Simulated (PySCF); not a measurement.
## Excited-state calculation, with input and output: C3H11NSi2

C3H11NSi2, SMILES CN1[SiH2]CC[SiH2]1, computed with TDA PBE/def2-SVPD, vertical, gas phase, core orbitals frozen in the response (PySCF 2.14.0).

The geometry comes from this level: GFN2-xTB. It belongs to a series of runs on one base structure; here: PBE/def2-SVPD; 6 states, TDA.

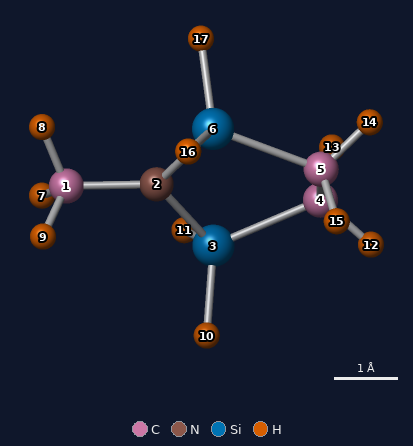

*The structure as given in the input (ball-and-stick view, seen at a tilt; atoms are numbered from 1 in the order of the input).*

### Results in brief

| quantity | value |
| --- | --- |
| outcome | converged |
| total energy | −753.869035 hartree |
| HOMO | −5.37 eV |
| LUMO | −0.48 eV |
| dipole moment | 0.31 D |
| mean polarisability | 96.12 a.u. |
| lowest excitation | 4.95 eV |
| hardware | 1 CPU thread, shared host |
| wall time | 30 s |
| peak memory | 0.75 GiB |

### Notes

Settings chosen away from the usual ones: PBE/def2-SVPD; 6 states, TDA.

### Input file
```
{"job": {"kind": "uv", "xc": "PBE", "basis": "def2-SVPD", "nstates": 6, "ntriplets": 0, "tda": true}, "charge": 0, "multiplicity": 1}
C     -2.326152    -0.146703    -0.044481
N     -0.887278    -0.062797    -0.054779
Si     0.105172    -1.453715     0.245366
C      1.775393    -0.646115    -0.157709
C      1.688976     0.852414     0.151799
Si    -0.074288     1.463341    -0.200384
H     -2.650868    -1.113966    -0.428149
H     -2.754285     0.638465    -0.667044
H     -2.724765    -0.032714     0.968557
H      0.003580    -1.925761     1.635658
H     -0.278845    -2.534561    -0.670269
H      2.604266    -1.106457     0.379790
H      1.986393    -0.781067    -1.219295
H      2.442781     1.408164    -0.405483
H      1.911353     1.012808     1.207642
H     -0.548273     2.431088     0.798410
H     -0.280157     2.009606    -1.549540
```

The first line tells a small driver script what to run in PySCF; the rest is the geometry in Å.

Run as:
```bash
OMP_NUM_THREADS=1 python <driver script> task.json out
```

### Log
```
coarse grid: 14392 points
cycle   1  E = -753.6210672781  dE =  3.620e-01  |g| = 6.852e-01  |ddm| = 6.551e+00
cycle   2  E = -753.2471716370  dE =  3.739e-01  |g| = 1.376e+00  |ddm| = 2.696e+00
cycle   3  E = -753.7375804462  dE = -4.904e-01  |g| = 1.723e-01  |ddm| = 1.881e+00
cycle   4  E = -753.7434732439  dE = -5.893e-03  |g| = 8.095e-02  |ddm| = 3.422e-01
cycle   5  E = -753.7449807676  dE = -1.508e-03  |g| = 1.956e-02  |ddm| = 1.220e-01
cycle   6  E = -753.7450730870  dE = -9.232e-05  |g| = 8.082e-03  |ddm| = 3.933e-02
cycle   7  E = -753.7450899395  dE = -1.685e-05  |g| = 7.227e-04  |ddm| = 1.105e-02
cycle   8  E = -753.7450900869  dE = -1.475e-07  |g| = 2.395e-04  |ddm| = 2.355e-03
final grid: 127560 points
cycle   9  E = -753.8689885333  dE = -2.248e-05  |g| = 1.336e-02  |ddm| = 1.317e-01
cycle  10  E = -753.8688739750  dE =  1.146e-04  |g| = 2.485e-02  |ddm| = 4.633e-02
cycle  11  E = -753.8690326953  dE = -1.587e-04  |g| = 2.978e-03  |ddm| = 3.223e-02
cycle  12  E = -753.8690346663  dE = -1.971e-06  |g| = 4.104e-04  |ddm| = 3.795e-03
cycle  13  E = -753.8690347081  dE = -4.181e-08  |g| = 1.599e-04  |ddm| = 9.388e-04
cycle  14  E = -753.8690347146  dE = -6.552e-09  |g| = 2.615e-05  |ddm| = 2.215e-04
cycle  15  E = -753.8690347148  dE = -1.942e-10  |g| = 4.619e-06  |ddm| = 6.170e-05
```

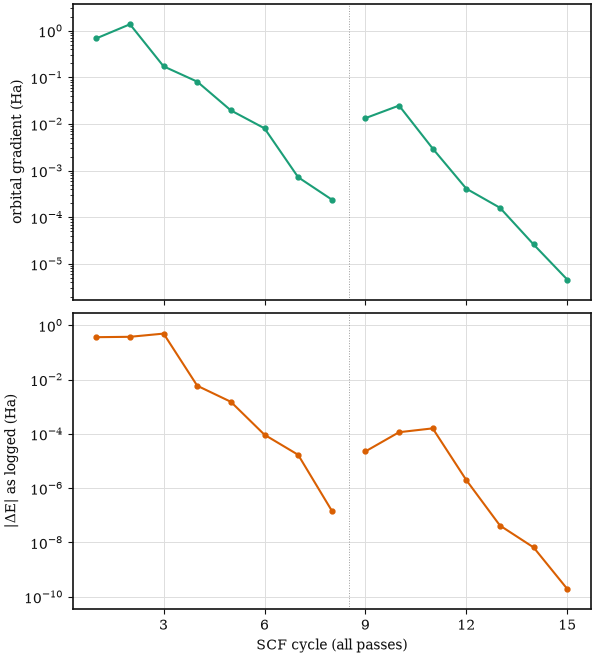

*Convergence of the self-consistent field: orbital gradient and size of the energy change against the SCF cycle. The dotted line marks the change from a coarse to the final integration grid.*

The first 8 cycles use a coarse grid, the final grid takes over at cycle 9, and the field converges after 15 cycles in all.

```
converged SCF energy = -753.8690347148

Static polarisability (au): isotropic 96.124, principal 81.224 103.347 103.802

Singlet excitations
state   eV       nm        f      main configurations
  1   4.9475    250.6   0.00053   H->L 0.99
  2   5.1344    241.5   0.00817   H->L+1 1.00
  3   5.4593    227.1   0.00242   H->L+2 1.00
  4   5.9328    209.0   0.02910   H->L+3 0.99
  5   6.2744    197.6   0.00282   H->L+4 0.93
  6   6.3930    193.9   0.00344   H->L+5 0.49, H-1->L 0.45
```

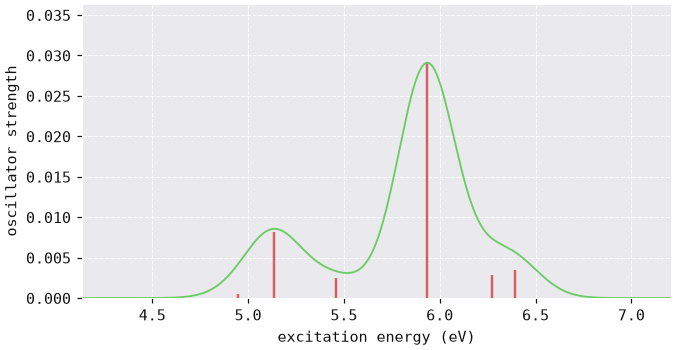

*Computed excitations as sticks (degenerate states added up, dark ones marked on the axis), with a Gaussian envelope of 0.35 eV full width at half maximum, scaled to the tallest.*

Of the 6 states the lowest lies at 4.95 eV (f = 0.001); the strongest line is at 5.93 eV, or 209 nm (f = 0.029).

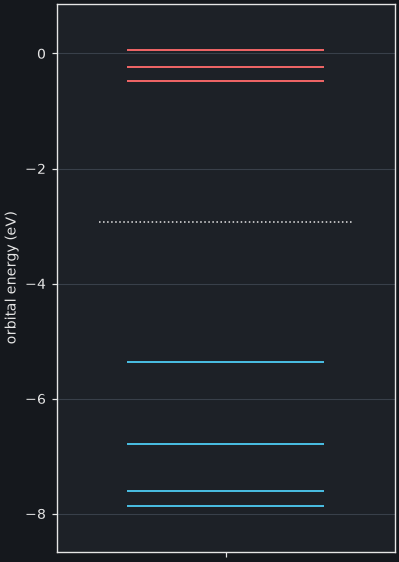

*Orbital energies near the frontier; the dotted line parts filled from empty levels, and levels within 0.02 eV of each other stand side by side.*

Highest filled −5.37 eV, lowest empty −0.48 eV, 4.89 eV apart.

Hardware: one thread of Arm Neoverse V2. The machine was shared with other jobs.
